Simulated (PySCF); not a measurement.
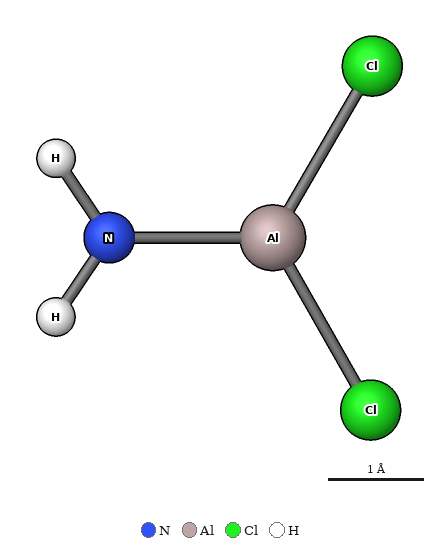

**Figure 1.** The input geometry (ball-and-stick view, seen at a tilt). Sticks mark near contacts.

## AlNH2Cl2: reaction-energy calculation

- system: AlNH2Cl2
- method: MP2/def2-TZVPD reaction energy of separated species, gas phase (PySCF 2.14.0)

The geometry comes from this level: PBE0-D3(BJ)/def2-SVPD.

## Input
```
{"job": {"kind": "react", "xc": "MP2", "basis": "def2-TZVPD"}, "charge": 0, "multiplicity": 1}
-1 AlCl2H2N charge 0 multiplicity 1
N     -0.362240     0.449170     0.865270
Al     0.258970    -0.306060    -0.594610
Cl     0.557780     0.825980    -2.336640
Cl     0.710430    -2.354870    -0.613380
H     -0.534160    -0.041740     1.732620
H     -0.608380     1.427180     0.942330

-1 H2 charge 0 multiplicity 1
H      0.380280    -0.003210     0.002280
H     -0.380280     0.003210    -0.002280

+1 AlCl2H charge 0 multiplicity 1
Cl     1.874540    -0.485670     0.686100
Al    -0.016240    -0.058740    -0.128930
Cl    -1.312300     1.150800     1.001520
H     -0.443890    -0.621310    -1.523190

+1 H3N charge 0 multiplicity 1
N      0.006680    -0.000700     0.284430
H     -0.591780    -0.732600    -0.087120
H     -0.336130     0.881550    -0.084340
H      0.933820    -0.146870    -0.104050
```

The first line tells a small driver script what to run in PySCF; the rest is the geometry in Å.

Launch command:
```bash
OMP_NUM_THREADS=1 python <driver script> task.json out
```

## Output
```
species 1 (AlCl2H2N)
final grid: 57120 points
cycle   1  E = -1216.7418000148  dE =  1.836e-01  |g| = 3.845e-01  |ddm| = 1.970e+00
cycle   2  E = -1216.7830867820  dE = -4.129e-02  |g| = 1.685e-01  |ddm| = 5.423e-01
cycle   3  E = -1216.7896190606  dE = -6.532e-03  |g| = 3.570e-02  |ddm| = 1.832e-01
cycle   4  E = -1216.7901622418  dE = -5.432e-04  |g| = 9.688e-03  |ddm| = 5.397e-02
cycle   5  E = -1216.7901996050  dE = -3.736e-05  |g| = 3.718e-03  |ddm| = 1.275e-02
cycle   6  E = -1216.7902059658  dE = -6.361e-06  |g| = 1.111e-03  |ddm| = 4.731e-03
cycle   7  E = -1216.7902067536  dE = -7.877e-07  |g| = 2.692e-04  |ddm| = 1.822e-03
cycle   8  E = -1216.7902068140  dE = -6.047e-08  |g| = 6.710e-05  |ddm| = 5.501e-04
cycle   9  E = -1216.7902068169  dE = -2.908e-09  |g| = 1.947e-05  |ddm| = 1.178e-04
cycle  10  E = -1216.7902068172  dE = -2.960e-10  |g| = 4.133e-06  |ddm| = 4.750e-05
converged SCF energy = -1216.7902068172

species 2 (H2)
final grid: 10744 points
cycle   1  E = -1.1312981437  dE = -3.213e-01  |g| = 4.426e-02  |ddm| = 4.479e-01
cycle   2  E = -1.1322329320  dE = -9.348e-04  |g| = 7.183e-03  |ddm| = 3.751e-02
cycle   3  E = -1.1322676321  dE = -3.470e-05  |g| = 8.111e-04  |ddm| = 1.078e-02
cycle   4  E = -1.1322680471  dE = -4.150e-07  |g| = 2.771e-05  |ddm| = 1.627e-03
cycle   5  E = -1.1322680476  dE = -4.855e-10  |g| = 2.610e-06  |ddm| = 6.834e-05
converged SCF energy = -1.1322680476

species 3 (AlCl2H)
final grid: 40760 points
cycle   1  E = -1161.6336885356  dE =  2.291e-02  |g| = 3.421e-01  |ddm| = 1.536e+00
cycle   2  E = -1161.6733439391  dE = -3.966e-02  |g| = 1.637e-01  |ddm| = 4.869e-01
cycle   3  E = -1161.6799167230  dE = -6.573e-03  |g| = 2.693e-02  |ddm| = 1.743e-01
cycle   4  E = -1161.6803262190  dE = -4.095e-04  |g| = 6.319e-03  |ddm| = 6.068e-02
cycle   5  E = -1161.6803506239  dE = -2.440e-05  |g| = 1.128e-03  |ddm| = 1.432e-02
cycle   6  E = -1161.6803515811  dE = -9.573e-07  |g| = 3.835e-04  |ddm| = 1.621e-03
cycle   7  E = -1161.6803516864  dE = -1.053e-07  |g| = 1.235e-04  |ddm| = 5.283e-04
cycle   8  E = -1161.6803516988  dE = -1.237e-08  |g| = 2.242e-05  |ddm| = 2.224e-04
cycle   9  E = -1161.6803516992  dE = -3.938e-10  |g| = 2.753e-06  |ddm| = 4.402e-05
converged SCF energy = -1161.6803516992

species 4 (H3N)
final grid: 27112 points
cycle   1  E = -56.2058936669  dE = -1.621e-01  |g| = 2.298e-01  |ddm| = 1.073e+00
cycle   2  E = -56.2178838278  dE = -1.199e-02  |g| = 7.796e-02  |ddm| = 1.404e-01
cycle   3  E = -56.2190890828  dE = -1.205e-03  |g| = 2.444e-02  |ddm| = 4.020e-02
cycle   4  E = -56.2192484073  dE = -1.593e-04  |g| = 5.225e-03  |ddm| = 1.749e-02
cycle   5  E = -56.2192625381  dE = -1.413e-05  |g| = 1.112e-03  |ddm| = 7.204e-03
cycle   6  E = -56.2192637576  dE = -1.219e-06  |g| = 2.934e-04  |ddm| = 3.286e-03
cycle   7  E = -56.2192638522  dE = -9.467e-08  |g| = 4.961e-05  |ddm| = 9.839e-04
cycle   8  E = -56.2192638543  dE = -2.081e-09  |g| = 4.563e-06  |ddm| = 1.082e-04
cycle   9  E = -56.2192638543  dE = -1.405e-11  |g| = 5.841e-07  |ddm| = 2.273e-05
converged SCF energy = -56.2192638543

Reaction energy = 20.565 kcal/mol
```

## Key numbers

```json
{"quantity": "outcome", "value": "converged"}
{"quantity": "hardware", "value": "1 CPU thread, shared host"}
{"quantity": "wall time", "value": "4.5 s"}
{"quantity": "peak memory", "value": "0.53 GiB"}
```

Hardware: one thread of Arm Neoverse V2. The machine was shared with other jobs.
